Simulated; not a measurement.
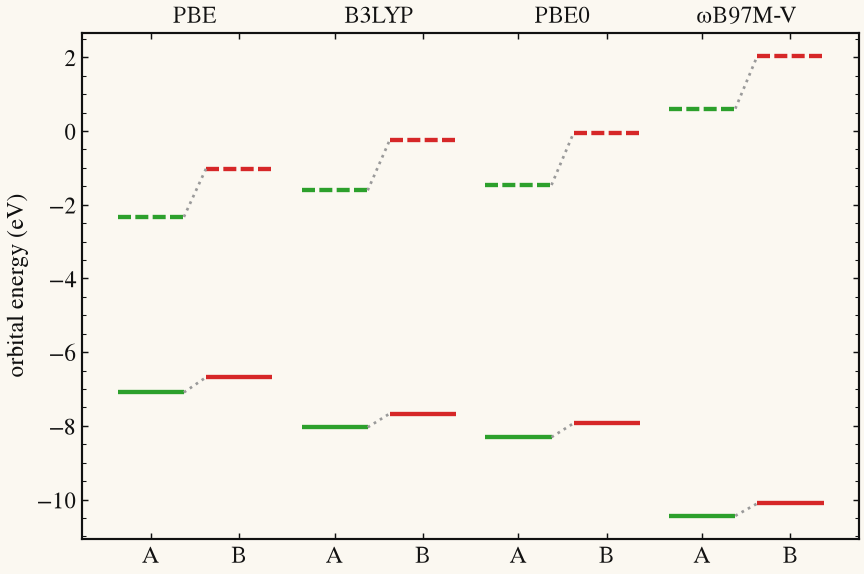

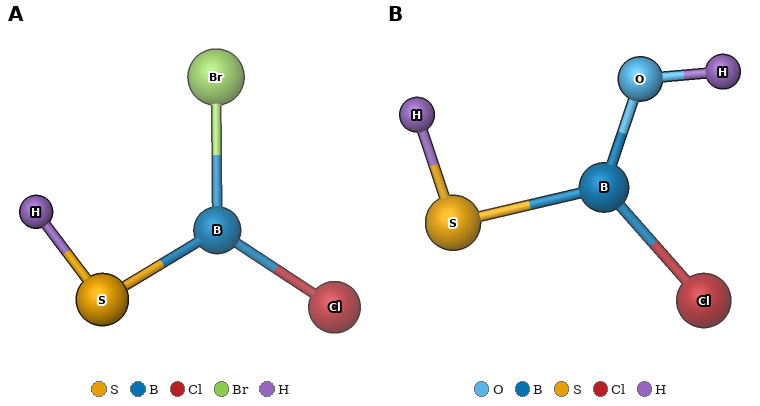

One change: A, BHSBrCl (SMILES SB(Cl)Br), becomes B, BH₂SOCl (SMILES OB(S)Cl). Br on B is replaced by OH. HOMO (solid) and LUMO (dashed) computed in def2-TZVPP at PBE0-D4/def2-TZVP geometries, both minima by their frequencies, gas phase. Empty levels above zero depend strongly on the basis.

### What does the change do to HOMO and LUMO?

PBE: the HOMO rises by 0.41 eV, the LUMO rises by 1.31 eV, and the separation goes from 4.76 to 5.66 eV. B3LYP: the HOMO rises by 0.37 eV, the LUMO rises by 1.37 eV, and the separation goes from 6.43 to 7.42 eV. PBE0: the HOMO rises by 0.37 eV, the LUMO rises by 1.41 eV, and the separation goes from 6.84 to 7.88 eV. ωB97M-V: the HOMO rises by 0.34 eV, the LUMO rises by 1.43 eV, and the separation goes from 11.04 to 12.14 eV.

### Do the functionals agree on the effect?

They agree on the direction for both levels; the HOMO shift lies between 0.34 and 0.41 eV and the LUMO shift between 1.31 and 1.43 eV, while the separations themselves differ by up to 6.5 eV between functionals.
